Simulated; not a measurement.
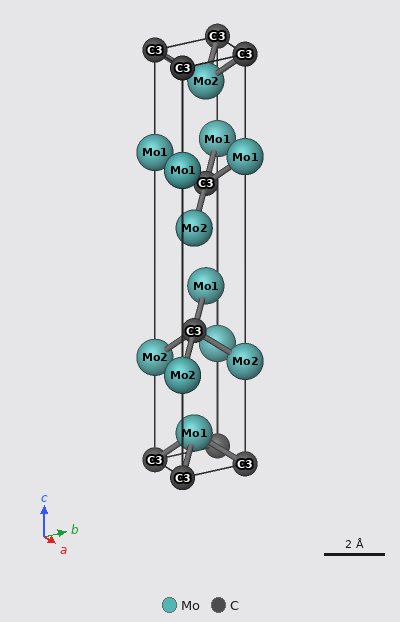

**Figure 1.** The input geometry (ball-and-stick view of the cell 3 times as large as that of the calculation, set on its symmetry axes, seen slightly off an axis; atoms are numbered from 1 in the order of the input). Near neighbours in the crystal (not all of them lie inside the picture): Mo has 3 C at 2.12 Å; C has 6 Mo at 2.12 Å.

**Run report: Mo$_{2}$C, single-point calculation**

- system: Mo$_{2}$C (R-3m, 3 atoms in the cell)
- method: DFT PBE, scalar-relativistic, plane waves, PAW, no spin polarisation

The structure was made by swapping elements on the sites of another compound; it need not be a known phase. It belongs to a series of runs on one base structure; here: cadmium chloride type (R-3m, No. 166). Figures and captions count atoms from 1; the log counts them from 0 in places.

The program's output
```
basis.fft_grid_basis auto: the FFT boxes are laid along the combinations [[1, 0, -1], [0, 1, -1], [0, 0, 1]] of the cell's own vectors, 3.080, 3.080 and 4.979 Å long. The dense box has 24×24×36 points. Along the cell's own vectors, as sized, it would have 36×36×36, 2.25 times as many. Of the 12 symmetry operations that the crystal satisfies within crystal.symmetry.tolerance (time reversal apart; of a slab, those that keep its plane) the dense box along the cell's own vectors carries 12, and the one as laid loses 8 of those. basis.fft_grid_basis: typed keeps the cell's own vectors: state it where this run's energies or levels are differenced outside the engine with another run's, or held beside a run that keeps those vectors.
Engine: dft, aarch64-unknown-linux-gnu
Pseudopotentials: kind: paw
Pseudopotential: Mo, paw, valence charge 14, recommended cutoff 420 eV (normal), Mo.paw
Pseudopotential: C, paw, valence charge 4, recommended cutoff 420 eV (normal), C.paw
Functional definition: PBE
  parameter kappa = 0.804
  parameter beta = 0.06672455060314922
  exchange = pbe_x(kappa = kappa, mu = beta*pi^2/3)
  correlation = pbe_c(beta = beta)
Crystal: 3 atoms, lattice volume = 38.201 Å³
Basis set: ecut = 420 eV, 729 PW (Γ), FFT grids on a1−a3, a2−a3, a3, exchange–correlation on 48×48×72 points (8 copies of the dense FFT grid, shifted against one another)
Bands: 20, of which v1, the nominal top of the filled ones, is band 16 counted from 1 (15 counted from 0)
Symmetry: 12 space group operations
Space group: R-3m (ITA 166), of the structure as read, at distance tolerance 3.4e-5 Å
k-points: 32 of 216
Non-local potential: Mo, projectors of the file, l = 0: 3, l = 1: 2, l = 2: 2, l = 3: 1
Non-local potential: C, projectors of the file, l = 0: 2, l = 1: 2, l = 2: 1
PAW form: soft (Blöchl's): semilocal exchange-correlation on the pseudo side does not see the compensation charge
PAW one-centre angular grid: Mo, 590 points (default); XC on 64 Gauss nodes
PAW one-centre angular grid: C, 110 points (default); XC on 64 Gauss nodes
Initial density: superposition of atomic densities (neutral atoms: chi_scale 0, normalization atom), corrected by the library's trained network
Initial wavefunctions: pseudopotential atomic-orbital guess
Functional: x = pbe(κ = 0.804, μ = 0.2195149727645171), c = pbe(β = 0.06672455060314922)
SCF iter   1: F=—  HF=-10163.117430 eV  |F-HF|=—  |Δ(HF+E_count)|=         —  Δρ=9.46e-3  dr2=1.66e-2  ethr=1.77e-3  ⟨swp⟩=5.1  Hψ=6503  notcnv=0
automatic band count: the SCF goes on with 24 bands, as 20 were too few: the levels above may hold too much charge
preconditioner: auto → Kerker (q_TF=auto, 2.649 Å⁻¹)  [metal: Δε(μ)=0.095 eV  Ē_g=8.578 eV  σ=0.100 eV  W_gap=0.49  n_scr=14 (ndim 8)  ℏωp=24.0 eV  f_vac=0.000  D(μ)=1.53/eV (n_scr^D=14)]
SCF iter   2: F=—  HF=-10163.115564 eV  |F-HF|=—  |Δ(HF+E_count)|=   1.87e-3  Δρ=5.20e-3  dr2=5.27e-3  ethr=5.17e-5  ⟨swp⟩=1.0  Hψ=1024  notcnv=0  defer=1
preconditioner: auto → none  [insulator: Δε(μ)=0.104 eV  Ē_g=8.581 eV  σ=0.100 eV  W_gap=0.53  n_scr=14 (ndim 8)  ℏωp=24.0 eV  f_vac=0.000  D(μ)=1.51/eV (n_scr^D=14)  ε∞_Penn≈8.8]
SCF iter   3: F=—  HF=-10163.115058 eV  |F-HF|=—  |Δ(HF+E_count)|=   5.05e-4  Δρ=3.32e-4  dr2=3.08e-5  ethr=1.65e-5  ⟨swp⟩=2.7  Hψ=1098  notcnv=0  defer=1
SCF iter   4: F=—  HF=-10163.115070 eV  |F-HF|=—  |Δ(HF+E_count)|=   1.16e-5  Δρ=1.72e-4  dr2=3.79e-5  ethr=9.61e-8  ⟨swp⟩=2.2  Hψ=1253  notcnv=0  defer=1
SCF iter   5: F=—  HF=-10163.115060 eV  |F-HF|=—  |Δ(HF+E_count)|=   9.64e-6  Δρ=3.85e-5  dr2=1.00e-6  ethr=9.61e-8  ⟨swp⟩=2.0  Hψ=984  notcnv=0  defer=1
SCF iter   6: F=-10163.115060 eV  HF=-10163.115060 eV  |F-HF|=4.53e-9  |Δ(HF+E_count)|=   2.63e-7  Δρ=7.07e-6  dr2=1.09e-8  ethr=3.13e-10  ⟨swp⟩=8.2  Hψ=3418  notcnv=0
SCF 1 converged in 6 iterations: F = -10163.115060 eV  dr2 = 1.09e-8
  greatest PAW one-centre occupation: 0.998 electrons in one spin orbital (limit 2), on the Mo atom at site 1 (counted from 0), in its partial waves of l = 0
SCF converged after 6 iterations
Free energy (F): -10163.115060 eV
Harris-Foulkes:  -10163.115060 eV  (|F-HF|=4.53e-9)
Internal energy: -10163.107627 eV  (E = F + TS)
E sigma→0 (E₀):  -10163.111344 eV
Entropy (-TS):   -0.007433 eV (-2.478 meV/atom)
Fermi energy:    19.199732 eV
--- Per-component energies (eV) ---
  E_band       = -126.368135
  E_kinetic    = 969.923941
  E_local      = -1770.160049  (includes V_loc(G=0)·N_el)
  E_nonlocal   = 310.964176
  E_hartree    = 587.014057
  E_xc         = -415.312605
  E_vxc        = -518.019629  (∫ρ·V_xc dr)
  E_paw        = -6500.763455  (= ΣΔE_a)
  E_vpaw       = -293.106421  (= ΣTr[D̂ρ^β])
  E_aug_tail   = 0.000073  (compensation charges beyond the density's cutoff)
  E_ewald      = -3344.773764
  E_smearing   = -0.007433  (= −TS)
  E_closure    = 0.000000  (closes the sum)
  Σ components = -10163.115060   (vs F -10163.115060, Δ=0.00e0)
--- Forces (eV/Å), atoms counted from 1 ---
  atom   1  Mo     0.00000000    -0.00000000     0.11470366
  atom   2  Mo    -0.00000000     0.00000000    -0.11470366
  atom   3  C      0.00000000    -0.00000000     0.00000000
  max |Σ_I F_I| component: 8.41e-30 eV/Å
--- Stress (GPa, compression-positive) ---
       -9.427454       0.000000      -0.000000
        0.000000      -9.427454      -0.000000
       -0.000000       0.000000       8.034481
  P = ⅓ Tr σ = -3.6068 GPa (-36.068 kbar)
--- Band table (eV; the first three rows and the last of 32) ---
  k-point 0: bands = ["-42.1430", "-41.9877", "-16.6400", "-16.0174", "-16.0174", "-15.8739", "-15.8739", "-15.6781", "6.4623", "12.2666", "14.2257", "14.2257", "17.0057", "17.2646", "17.2646", "18.3939", "19.6133", "19.6133", "21.3318", "21.3318", "22.1216", "24.6325", "24.6325", "26.6197"]
  k-point 1: bands = ["-42.1186", "-41.9839", "-16.5607", "-16.1342", "-16.0386", "-16.0126", "-15.9124", "-15.7249", "6.8160", "12.8464", "13.5090", "14.4150", "16.8186", "17.1435", "17.6822", "18.3765", "18.7775", "19.7763", "21.1442", "21.4486", "23.0706", "24.7212", "25.0643", "28.4061"]
  k-point 2: bands = ["-42.0621", "-41.9840", "-16.3835", "-16.3482", "-16.2672", "-16.0749", "-15.9944", "-15.8651", "7.3761", "12.9455", "13.9118", "14.6451", "16.0350", "16.4603", "17.8227", "18.6616", "19.6439", "20.5929", "20.8601", "21.4099", "24.3117", "25.5477", "25.6252", "28.6341"]
  k-point 31: bands = ["-42.0718", "-42.0600", "-16.2317", "-16.1136", "-15.9477", "-15.9477", "-15.9450", "-15.9450", "6.8712", "12.0685", "14.5310", "14.5310", "16.8677", "17.5213", "17.8955", "17.8955", "19.3375", "19.3375", "19.3678", "19.3678", "22.4435", "24.9635", "25.7129", "25.7129"]
```

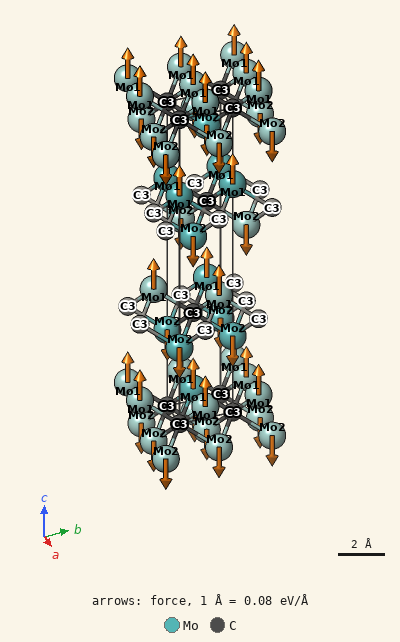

**Figure 2.** Forces on the atoms as orange arrows (ball-and-stick view of the cell 3 times as large as that of the calculation, set on its symmetry axes, seen slightly off an axis; neighbours outside the cell are drawn fainter; atoms are numbered from 1 in the order of the input). The largest act on Mo1, Mo2 (0.11 eV/Å). The geometry is not a stationary point of this energy.

This output came from the following input.

Input
```yaml
crystal:
  lattice:
    - [1.5398550475, 0.8890357262, 4.6507561583]
    - [-1.5398550475, 0.8890357262, 4.6507561583]
    - [0.0, -1.7780714524, 4.6507561583]
  atoms:
    - { symbol: Mo, position: [0.75, 0.75, 0.75] }
    - { symbol: Mo, position: [0.25, 0.25, 0.25] }
    - { symbol: C, position: [0.0, 0.0, 0.0] }
basis:
  ecutwfc: 420
kpoints:
  mp_grid: { grid: [6, 6, 6] }
hamiltonian:
  xc: pbe
scf:
  occupations: { method: gaussian, width: 0.1 }
  lower_state_search: "off"
output:
  forces: true
  stress: true
  eigenvalues: true
```

Launch command:
```bash
dft run input.yaml --threads 1 --pin off --max-ram 2560MiB --backend cpu --events-out ev --progress --plain --runs-dir out
```

Key numbers

- outcome: converged
- space group (tolerance 0.01 Å): R-3m (166)
- electrons treated: 32
- free energy: −10163.1151 eV
- Fermi energy: 19.200 eV
- gap on the k-point mesh: none (metallic)
- pressure: −3.61 GPa
- largest force (length of the vector): 0.115 eV/Å
- hardware: 1 thread of Arm Neoverse V1, 112 GiB of memory available, shared host
- wall time: 2.1 s
- peak memory: 0.3 GiB
